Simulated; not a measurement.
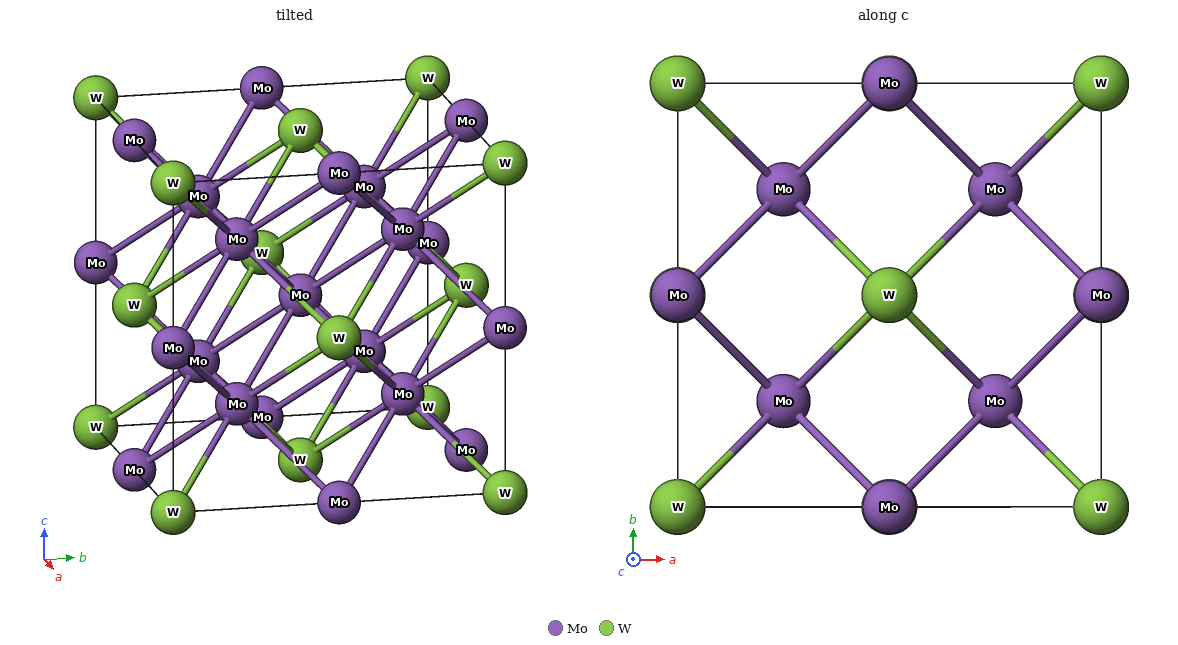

This ball-and-stick model is shown slightly off an axis and along the c axis. Lines trace the edges of the conventional unit cell.

Mo3W, D0₃ (BiF₃ or Fe₃Al type), space group Fm-3m (No. 225), a = 6.332 Å, b = 6.332 Å, c = 6.332 Å, α = 90.00°, β = 90.00°, γ = 90.00°. The structure was taken from a structure type filled with these elements by a generator (whether the compound takes this form wasn't checked). Earlier steps of the study, as a rule a relaxation of our own, may have changed the cell and positions, so they can lie some per cent off the listed ones. A calculation with the program used it as input.

This one geometry was computed with an electronic-structure code (DFT, plane waves, PAW) at three levels of theory: r2SCAN, PBE and PBE with spin-orbit coupling.

Question: Which level gives the highest pressure at this volume, and what does that say about its equilibrium volume?

Answer: Highest: PBE (0.0 GPa) and PBE with spin-orbit coupling (0.1 GPa), which points to the largest equilibrium volume. Lowest, with the smallest volume: r2SCAN (-2.9 GPa). Levels within 0.5 GPa of each other can't be told apart.

Question: How does the band gap change with the level of theory?

Answer: All levels give a metal.

Question: Collect the results in a table.

Answer:
| level | cutoff (eV) | k-mesh of the run's cell | gap (eV) | pressure (GPa) |
| --- | --- | --- | --- | --- |
| r2SCAN | 500 | 12×12×12 | metal | -2.9 |
| PBE | 420 | 12×12×12 | metal | 0.0 |
| PBE with spin-orbit coupling | 420 | 12×12×12 | metal | 0.1 |

Gaps are taken on the k-mesh, the band path or extra points of each run.

Wall times with 4 atoms in the input: PBE single point, 84 s; r2SCAN single point, 2.5 min; PBE single point with spin-orbit coupling, 3.5 min. They ran on one thread of Arm Neoverse N1. Launch command: `dft run input.yaml --threads 1 --pin off --max-ram 2560MiB --backend cpu --events-out ev --progress --plain --runs-dir out`. Each time covers all that its run computed. The hosts were shared, and the program was a development build.
